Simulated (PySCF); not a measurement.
Geometry relaxation of C₃H₈O₂

C₃H₈O₂, SMILES COCCO, computed with PBE0-D3(BJ)/def2-SVP geometry optimisation from a GFN2-xTB Hessian, gas phase (PySCF 2.14.0).

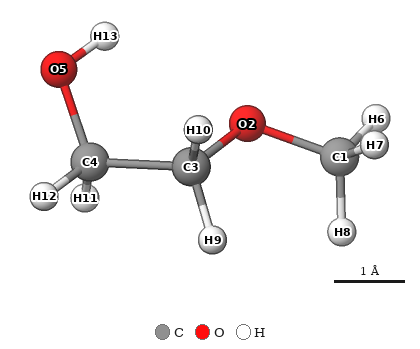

Fig. 1: The input geometry (ball-and-stick view, seen at a tilt; atoms are numbered from 1 in the order of the input). Bond lengths as drawn: C–C 1.53 Å, C–H 1.09 to 1.10 Å, C–O 1.40 to 1.41 Å and H–O 0.97 Å.

**Key numbers**

| quantity | value |
| --- | --- |
| outcome | converged |
| total energy | −269.056808 hartree |
| hardware | 1 CPU thread, shared host |
| wall time | 63 s |
| peak memory | 0.45 GiB |

**The input**
```
{"job": {"kind": "geom", "xc": "PBE0", "basis": "def2-SVP", "d3": "d3bj", "grid": 1, "maxiter": 40}, "charge": 0, "multiplicity": 1}
C     -1.548163     1.005144    -0.643537
O     -0.643467     0.488783     0.296065
C      0.214365    -0.497283    -0.239270
C      0.637546    -1.410251     0.910914
O      1.376311    -0.713789     1.877967
H     -2.144041     1.753079    -0.124395
H     -1.022873     1.474196    -1.484916
H     -2.206357     0.219479    -1.034290
H     -0.302700    -1.079312    -1.016509
H      1.100654    -0.022736    -0.686803
H     -0.263256    -1.853533     1.358259
H      1.282570    -2.207819     0.536907
H      0.865085     0.070967     2.112119
```

The first line tells a small driver script what to run in PySCF; the rest is the geometry in Å.

Launch command:
```bash
OMP_NUM_THREADS=1 python <driver script> task.json out
```

**The program's output**
```
step      E/eV     max force
  0     -7321.31499   0.8873
  1     -7321.36843   0.3384
  2     -7321.37349   0.6910
  3     -7321.37258   0.5882
  4     -7321.38419   0.5162
  5     -7321.39445   0.3271
  6     -7321.40009   0.1968
  7     -7321.40411   0.1114
  8     -7321.40593   0.1254
  9     -7321.40707   0.1408
 10     -7321.40817   0.0654
 11     -7321.40848   0.0369
 12     -7321.40856   0.0637
 13     -7321.40858   0.0700
 14     -7321.40866   0.0124
```

**Trajectory as extended XYZ (Å, eV, eV/Å), 15 frames, from step=0 to step=14**
```
13
Properties=species:S:1:pos:R:3:forces:R:3 step=0 energy=-7321.31499
C    -1.5482    1.0051   -0.6435    0.6020  -0.1550   0.5340
O    -0.6435    0.4888    0.2961   -0.0020  -0.2750  -0.2570
C     0.2144   -0.4973   -0.2393   -0.1850  -0.1060   0.7700
C     0.6375   -1.4103    0.9109    0.1330   0.8740  -0.0760
O     1.3763   -0.7138    1.8780    0.0300   0.0760  -0.0410
H    -2.1440    1.7531   -0.1244   -0.2750   0.2910   0.0540
H    -1.0229    1.4742   -1.4849    0.0560   0.1950  -0.2800
H    -2.2064    0.2195   -1.0343   -0.2450  -0.1920  -0.1500
H    -0.3027   -1.0793   -1.0165   -0.0870  -0.1740  -0.1570
H     1.1007   -0.0227   -0.6868    0.2020   0.0390  -0.1480
H    -0.2633   -1.8535    1.3583   -0.2730  -0.2270  -0.0470
H     1.2826   -2.2078    0.5369    0.1030  -0.2900  -0.1540
H     0.8651    0.0710    2.1121   -0.0580  -0.0560  -0.0490
13
Properties=species:S:1:pos:R:3:forces:R:3 step=1 energy=-7321.36843
C    -1.5066    1.0348   -0.6173   -0.0820  -0.1500   0.0050
O    -0.6779    0.4082    0.3177   -0.1370   0.0750  -0.1870
C     0.1704   -0.5602   -0.2369    0.1690  -0.0380  -0.0660
C     0.6854   -1.4017    0.9134   -0.0910  -0.0560   0.0980
O     1.3327   -0.6182    1.8789   -0.2890   0.1270  -0.0810
H    -2.0914    1.8070   -0.0973    0.0270  -0.0130   0.0210
H    -0.9393    1.5192   -1.4377    0.0370  -0.0260   0.0750
H    -2.2175    0.3102   -1.0777    0.1360   0.1440   0.0600
H    -0.3756   -1.1931   -0.9710    0.0720   0.0140   0.1060
H     1.0204   -0.0780   -0.7740   -0.1590  -0.0500   0.0780
H    -0.1856   -1.9588    1.3369    0.2210   0.1040  -0.0230
H     1.4077   -2.1530    0.5432   -0.0900   0.1240   0.0340
H     0.7231    0.1107    2.0844    0.1880  -0.2550  -0.1190
13
Properties=species:S:1:pos:R:3:forces:R:3 step=2 energy=-7321.37349
C    -1.5057    1.0443   -0.6280    0.0490  -0.2550  -0.1100
O    -0.7653    0.3360    0.3390   -0.2380   0.3060  -0.5720
C     0.1284   -0.5883   -0.2205    0.0640  -0.1190   0.0050
C     0.6937   -1.4030    0.9259   -0.0260  -0.0050  -0.0790
O     1.3766   -0.6002    1.8438   -0.0440  -0.0070  -0.0460
H    -2.1320    1.7760   -0.0960    0.0240  -0.0300  -0.0370
H    -0.8570    1.5975   -1.3595   -0.2060  -0.2950   0.3800
H    -2.1814    0.3593   -1.2147    0.3890   0.3440   0.2970
H    -0.3927   -1.2498   -0.9479    0.0780   0.0300   0.0760
H     0.9482   -0.0637   -0.7640   -0.1280  -0.0790   0.0830
H    -0.1488   -1.9564    1.3962    0.0850   0.0400  -0.0040
H     1.4031   -2.1533    0.5388   -0.0220   0.0380  -0.0070
H     0.7785    0.1284    2.0494   -0.0230   0.0320   0.0140
13
Properties=species:S:1:pos:R:3:forces:R:3 step=3 energy=-7321.37258
C    -1.5057    1.0357   -0.6137    0.0170   0.3530  -0.1320
O    -0.7311    0.3596    0.3116    0.1470  -0.2500   0.3130
C     0.1528   -0.5883   -0.2269   -0.3110   0.0700  -0.0500
C     0.6760   -1.4009    0.9222    0.1760  -0.1050  -0.0860
O     1.3299   -0.6011    1.8504    0.4790  -0.2240   0.1080
H    -2.1112    1.7796   -0.0708    0.0290  -0.0670  -0.0690
H    -0.8895    1.5715   -1.3666   -0.0500  -0.0240   0.0360
H    -2.1837    0.3524   -1.1513   -0.1290  -0.0720  -0.1230
H    -0.3508   -1.2486   -0.9577   -0.1040  -0.0080  -0.0710
H     0.9809   -0.0778   -0.7438    0.1930   0.0720  -0.1470
H    -0.1618   -1.9551    1.3752   -0.2210  -0.1210   0.0750
H     1.3876   -2.1459    0.5405    0.1090  -0.0840  -0.0070
H     0.7522    0.1458    1.9932   -0.3340   0.4600   0.1510
13
Properties=species:S:1:pos:R:3:forces:R:3 step=4 energy=-7321.38419
C    -1.4811    1.0625   -0.6055    0.2350  -0.0930   0.2100
O    -0.7461    0.3230    0.3261   -0.1260  -0.0410  -0.0710
C     0.1133   -0.6320   -0.2402    0.0330   0.0080   0.1480
C     0.7114   -1.4125    0.9171    0.1520   0.2150   0.1870
O     1.2854   -0.5312    1.8561   -0.4700  -0.0130  -0.2130
H    -2.0534    1.8232   -0.0603   -0.0450   0.0230   0.0450
H    -0.8235    1.5739   -1.3311    0.0350   0.0370  -0.0770
H    -2.1832    0.4201   -1.1620   -0.1040  -0.0510  -0.1210
H    -0.4318   -1.3090   -0.9286    0.0020   0.0010  -0.0120
H     0.9129   -0.1236   -0.8162    0.0120  -0.0300  -0.0270
H    -0.0880   -2.0478    1.3684    0.1790   0.1500  -0.0410
H     1.5092   -2.0910    0.5483   -0.2220   0.1800   0.0910
H     0.6207    0.1714    1.9905    0.3190  -0.3860  -0.1180
13
Properties=species:S:1:pos:R:3:forces:R:3 step=5 energy=-7321.39445
C    -1.4919    1.0545   -0.6221   -0.0290  -0.1990  -0.0490
O    -0.7903    0.3078    0.3327   -0.1020   0.1540  -0.2700
C     0.1037   -0.6150   -0.2256    0.1190  -0.0600   0.0310
C     0.7068   -1.3981    0.9247   -0.1720   0.0050  -0.1040
O     1.3616   -0.5671    1.8320   -0.0570   0.1790   0.0460
H    -2.1207    1.7778   -0.0850    0.0000   0.0210  -0.0140
H    -0.8159    1.6095   -1.3110   -0.0710  -0.1050   0.1580
H    -2.1564    0.4064   -1.2451    0.2060   0.1710   0.1650
H    -0.4178   -1.2970   -0.9312    0.0450   0.0060   0.0410
H     0.9046   -0.0883   -0.7933   -0.1030  -0.0620   0.0750
H    -0.1069   -1.9789    1.4083    0.0230  -0.0010  -0.0110
H     1.4375   -2.1207    0.5364    0.0680  -0.0640  -0.0490
H     0.7313    0.1361    2.0416    0.0730  -0.0450  -0.0210
13
Properties=species:S:1:pos:R:3:forces:R:3 step=6 energy=-7321.40009
C    -1.4866    1.0542   -0.6104    0.0070   0.0240  -0.0590
O    -0.7824    0.3024    0.3273   -0.0280  -0.0140  -0.0180
C     0.1069   -0.6274   -0.2287   -0.0440  -0.0010  -0.0040
C     0.7011   -1.4020    0.9231    0.0400  -0.0010   0.0110
O     1.3280   -0.5505    1.8341    0.1590  -0.1070  -0.0220
H    -2.1055    1.7814   -0.0650    0.0040  -0.0160  -0.0220
H    -0.8124    1.6100   -1.2964   -0.0410  -0.0530   0.0700
H    -2.1533    0.4172   -1.2287    0.0480   0.0530   0.0250
H    -0.4105   -1.3104   -0.9326   -0.0210  -0.0070  -0.0050
H     0.9068   -0.1047   -0.7904    0.0240   0.0130  -0.0270
H    -0.1041   -1.9977    1.3981   -0.0300  -0.0130   0.0230
H     1.4512   -2.1126    0.5428    0.0230  -0.0130  -0.0040
H     0.7064    0.1672    1.9893   -0.1400   0.1340   0.0340
13
Properties=species:S:1:pos:R:3:forces:R:3 step=7 energy=-7321.40411
C    -1.4772    1.0620   -0.6067    0.0940   0.0110  -0.0020
O    -0.8050    0.2767    0.3305   -0.0530   0.0090  -0.0570
C     0.0881   -0.6480   -0.2297   -0.0450  -0.0170   0.0210
C     0.7122   -1.4023    0.9227    0.0790   0.0280   0.0160
O     1.3189   -0.5207    1.8226   -0.0760  -0.0170  -0.0270
H    -2.0904    1.7928   -0.0607   -0.0050  -0.0150   0.0020
H    -0.7751    1.6162   -1.2661   -0.0630  -0.0660   0.0640
H    -2.1441    0.4522   -1.2484    0.0260   0.0240  -0.0080
H    -0.4310   -1.3450   -0.9193   -0.0050   0.0090  -0.0050
H     0.8717   -0.1174   -0.8070    0.0250  -0.0050  -0.0220
H    -0.0709   -2.0225    1.4081    0.0180   0.0360   0.0030
H     1.4844   -2.0915    0.5406   -0.0380   0.0330   0.0190
H     0.6641    0.1744    1.9761    0.0430  -0.0300  -0.0040
13
Properties=species:S:1:pos:R:3:forces:R:3 step=8 energy=-7321.40593
C    -1.4680    1.0677   -0.6019   -0.0050  -0.0340  -0.0470
O    -0.8195    0.2569    0.3296   -0.0410   0.0230  -0.0720
C     0.0739   -0.6651   -0.2330    0.0260  -0.0100   0.0140
C     0.7179   -1.3996    0.9236    0.0210   0.0480   0.0010
O     1.3161   -0.5009    1.8122   -0.0910   0.0030  -0.0410
H    -2.0966    1.7791   -0.0466    0.0000  -0.0190  -0.0430
H    -0.7522    1.6412   -1.2290   -0.0470  -0.0600   0.0780
H    -2.1169    0.4747   -1.2824    0.0680   0.0750   0.0740
H    -0.4488   -1.3725   -0.9107    0.0160   0.0160   0.0180
H     0.8475   -0.1341   -0.8268   -0.0160  -0.0240   0.0190
H    -0.0542   -2.0239    1.4200    0.0090   0.0190   0.0060
H     1.4957   -2.0822    0.5443   -0.0090   0.0160   0.0080
H     0.6508    0.1857    1.9631    0.0680  -0.0550  -0.0180
13
Properties=species:S:1:pos:R:3:forces:R:3 step=9 energy=-7321.40707
C    -1.4635    1.0694   -0.6012   -0.0410  -0.1190   0.0630
O    -0.8514    0.2322    0.3343   -0.0120   0.0770  -0.1130
C     0.0577   -0.6742   -0.2296    0.0560  -0.0030   0.0230
C     0.7243   -1.3954    0.9228   -0.1070  -0.0380  -0.0470
O     1.3205   -0.4918    1.8007    0.0220   0.0810   0.0310
H    -2.0986    1.7820   -0.0582    0.0020   0.0220   0.0250
H    -0.7224    1.6333   -1.1983    0.0330   0.0340   0.0010
H    -2.1045    0.5008   -1.3041    0.0280  -0.0020   0.0020
H    -0.4555   -1.3897   -0.9046    0.0160  -0.0100   0.0030
H     0.8207   -0.1311   -0.8281   -0.0430  -0.0230   0.0410
H    -0.0358   -2.0247    1.4318    0.0120  -0.0040  -0.0170
H     1.5041   -2.0698    0.5370    0.0140  -0.0220  -0.0130
H     0.6501    0.1857    1.9601    0.0190   0.0070   0.0020
13
Properties=species:S:1:pos:R:3:forces:R:3 step=10 energy=-7321.40817
C    -1.4624    1.0696   -0.5983   -0.0160   0.0110  -0.0440
O    -0.8523    0.2290    0.3299    0.0120  -0.0130  -0.0080
C     0.0551   -0.6805   -0.2306    0.0160  -0.0010   0.0160
C     0.7203   -1.3958    0.9238   -0.0560  -0.0060  -0.0170
O     1.3232   -0.4852    1.7912    0.0440   0.0300   0.0210
H    -2.1129    1.7646   -0.0476    0.0100  -0.0050  -0.0310
H    -0.7192    1.6573   -1.1762   -0.0450  -0.0220   0.0420
H    -2.0844    0.5031   -1.3216    0.0310   0.0310   0.0320
H    -0.4566   -1.3971   -0.9049   -0.0050  -0.0160   0.0000
H     0.8193   -0.1418   -0.8272    0.0010   0.0150  -0.0050
H    -0.0378   -2.0189    1.4407   -0.0180  -0.0150   0.0000
H     1.4963   -2.0746    0.5403    0.0380  -0.0420  -0.0190
H     0.6571    0.1972    1.9430   -0.0110   0.0330   0.0140
13
Properties=species:S:1:pos:R:3:forces:R:3 step=11 energy=-7321.40848
C    -1.4613    1.0704   -0.5967   -0.0200   0.0010  -0.0230
O    -0.8543    0.2240    0.3279   -0.0010  -0.0050   0.0140
C     0.0541   -0.6849   -0.2317   -0.0040   0.0050  -0.0150
C     0.7196   -1.3963    0.9239    0.0160   0.0240  -0.0010
O     1.3222   -0.4797    1.7880    0.0280  -0.0240   0.0000
H    -2.1136    1.7625   -0.0452   -0.0020  -0.0090  -0.0160
H    -0.7185    1.6633   -1.1668   -0.0010  -0.0060   0.0140
H    -2.0791    0.5088   -1.3256    0.0070   0.0160   0.0090
H    -0.4563   -1.4046   -0.9047    0.0000   0.0020   0.0070
H     0.8166   -0.1443   -0.8292    0.0040   0.0010  -0.0030
H    -0.0371   -2.0193    1.4422   -0.0230  -0.0110   0.0140
H     1.4975   -2.0758    0.5425    0.0150  -0.0160  -0.0050
H     0.6558    0.2028    1.9378   -0.0180   0.0240   0.0050
13
Properties=species:S:1:pos:R:3:forces:R:3 step=12 energy=-7321.40856
C    -1.4602    1.0716   -0.5965    0.0120   0.0090  -0.0300
O    -0.8665    0.2141    0.3281   -0.0060   0.0120  -0.0160
C     0.0473   -0.6905   -0.2307   -0.0110   0.0000  -0.0160
C     0.7203   -1.3957    0.9244    0.0300   0.0130   0.0090
O     1.3283   -0.4738    1.7802    0.0170  -0.0440  -0.0120
H    -2.1233    1.7551   -0.0471    0.0000  -0.0120  -0.0140
H    -0.7075    1.6747   -1.1455   -0.0390  -0.0380   0.0330
H    -2.0650    0.5188   -1.3438    0.0250   0.0220   0.0260
H    -0.4598   -1.4152   -0.9011    0.0060   0.0110   0.0080
H     0.8055   -0.1458   -0.8303    0.0000  -0.0080   0.0010
H    -0.0327   -2.0179    1.4508   -0.0050   0.0080   0.0020
H     1.4973   -2.0766    0.5413   -0.0060   0.0030   0.0040
H     0.6620    0.2081    1.9327   -0.0240   0.0250   0.0050
13
Properties=species:S:1:pos:R:3:forces:R:3 step=13 energy=-7321.40858
C    -1.4612    1.0709   -0.5973   -0.0120   0.0470  -0.0060
O    -0.8705    0.2138    0.3266    0.0320  -0.0430   0.0450
C     0.0456   -0.6897   -0.2307   -0.0110   0.0040  -0.0010
C     0.7195   -1.3940    0.9245    0.0100  -0.0100  -0.0030
O     1.3398   -0.4754    1.7741   -0.0300   0.0180   0.0020
H    -2.1384    1.7439   -0.0519    0.0080  -0.0100  -0.0150
H    -0.7081    1.6832   -1.1317   -0.0060   0.0060  -0.0040
H    -2.0503    0.5189   -1.3547   -0.0160  -0.0110  -0.0200
H    -0.4607   -1.4156   -0.9001    0.0030   0.0050   0.0010
H     0.8037   -0.1454   -0.8307   -0.0020  -0.0040   0.0020
H    -0.0366   -2.0069    1.4575   -0.0010   0.0030  -0.0050
H     1.4879   -2.0837    0.5399    0.0000   0.0060   0.0060
H     0.6748    0.2070    1.9370    0.0250  -0.0100  -0.0020
13
Properties=species:S:1:pos:R:3:forces:R:3 step=14 energy=-7321.40866
C    -1.4616    1.0709   -0.5969   -0.0110  -0.0050   0.0000
O    -0.8692    0.2136    0.3279    0.0070   0.0020   0.0040
C     0.0466   -0.6892   -0.2306    0.0010   0.0030   0.0090
C     0.7191   -1.3949    0.9245    0.0000   0.0030   0.0030
O     1.3383   -0.4770    1.7757    0.0110  -0.0050  -0.0030
H    -2.1381    1.7439   -0.0516    0.0000  -0.0030  -0.0040
H    -0.7102    1.6827   -1.1334    0.0070   0.0080  -0.0030
H    -2.0519    0.5176   -1.3534   -0.0020  -0.0020  -0.0010
H    -0.4593   -1.4132   -0.9015   -0.0040  -0.0070  -0.0050
H     0.8056   -0.1452   -0.8290    0.0020   0.0060  -0.0040
H    -0.0388   -2.0069    1.4554   -0.0040  -0.0050   0.0030
H     1.4877   -2.0849    0.5415    0.0030   0.0020   0.0010
H     0.6775    0.2095    1.9341   -0.0090   0.0040   0.0000
```

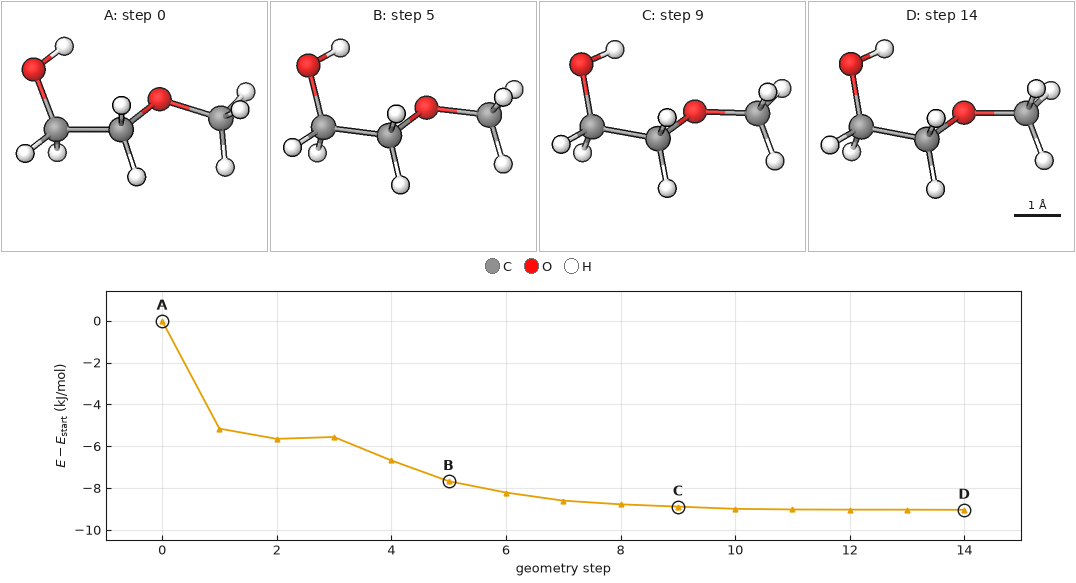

Fig. 2: Frames of the relaxation (ball-and-stick view, seen at a tilt) above the curves, on which the letters mark them (steps are counted from 0).

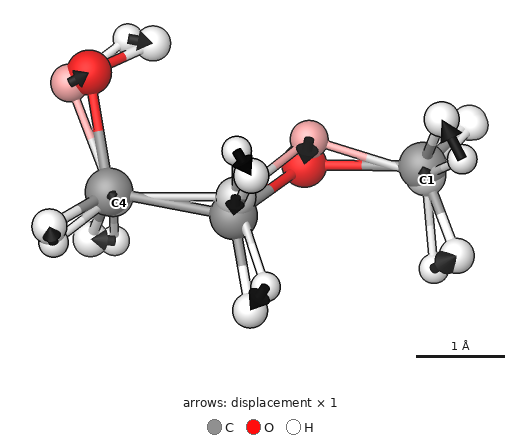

Fig. 3: Start (faint) and end (solid) with the displacements as black arrows, at true length (ball-and-stick view, seen at a tilt). The two geometries are laid on each other by the best rigid fit. The largest move after the best rigid fit is that of H7, 0.52 Å. Largest moves by element: H 0.52 Å, O 0.36 Å, C 0.25 Å. Among the contacts that change: C3–C4 1.528 → 1.511 Å, C1–H6 1.088 → 1.099 Å, O2–C3 1.412 → 1.402 Å, C1–H7 1.097 → 1.108 Å. Over 14 geometry steps the energy falls by 9.04 kJ/mol. Largest force component: 0.87 eV/Å at the start, 0.011 eV/Å at the end. (Atoms are counted from 1 in the order of the input.)

Hardware: one thread of Arm Neoverse V1. The machine was shared with other jobs.
